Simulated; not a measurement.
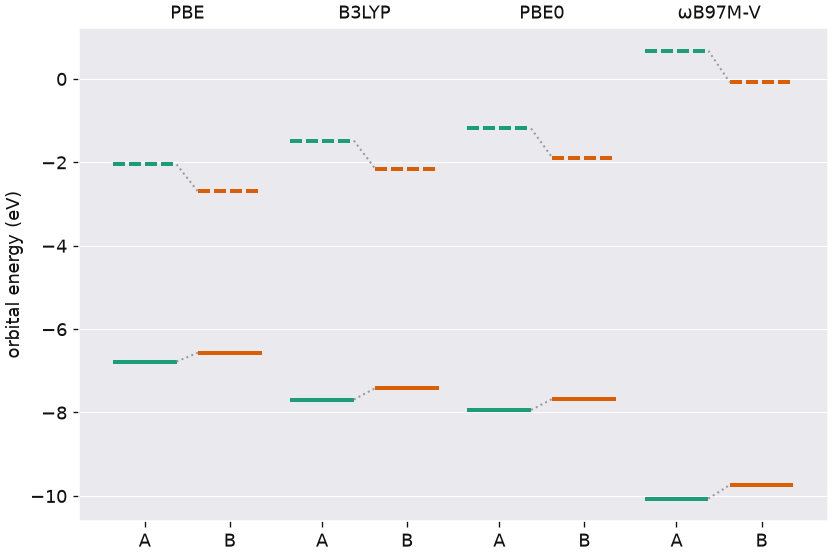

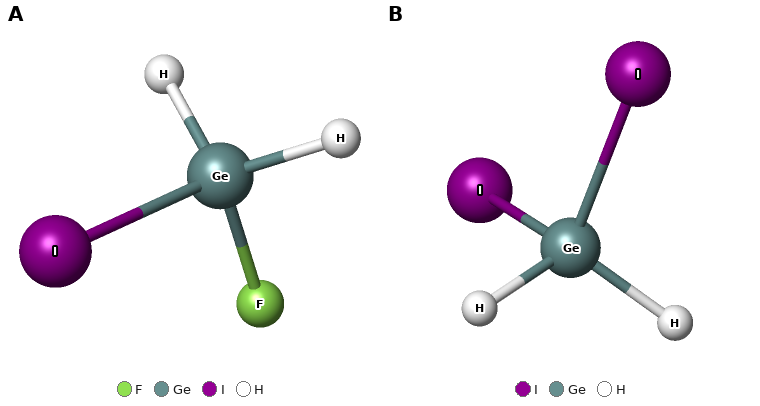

One change: A, GeH₂IF (SMILES [F][GeH2][I]), becomes B, GeH₂I₂ (SMILES [I][GeH2][I]). F on Ge is replaced by I. HOMO (solid) and LUMO (dashed) computed in def2-TZVPP at PBE0-D4/def2-TZVP geometries, both minima by their frequencies, gas phase. Empty levels above zero depend strongly on the basis.

What does the change do to HOMO and LUMO?

PBE: the HOMO rises by 0.21 eV, the LUMO falls by 0.65 eV, and the separation goes from 4.73 to 3.87 eV. B3LYP: the HOMO rises by 0.27 eV, the LUMO falls by 0.67 eV, and the separation goes from 6.21 to 5.26 eV. PBE0: the HOMO rises by 0.27 eV, the LUMO falls by 0.71 eV, and the separation goes from 6.75 to 5.78 eV. ωB97M-V: the HOMO rises by 0.33 eV, the LUMO falls by 0.75 eV, and the separation goes from 10.74 to 9.66 eV.

Do the functionals agree on the effect?

They agree on the direction for both levels; the HOMO shift lies between 0.21 and 0.33 eV and the LUMO shift between −0.75 and −0.65 eV, while the separations themselves differ by up to 6.0 eV between functionals.

Caveats: core potentials past krypton; spin-orbit coupling is left out, and with I it can shift these values.
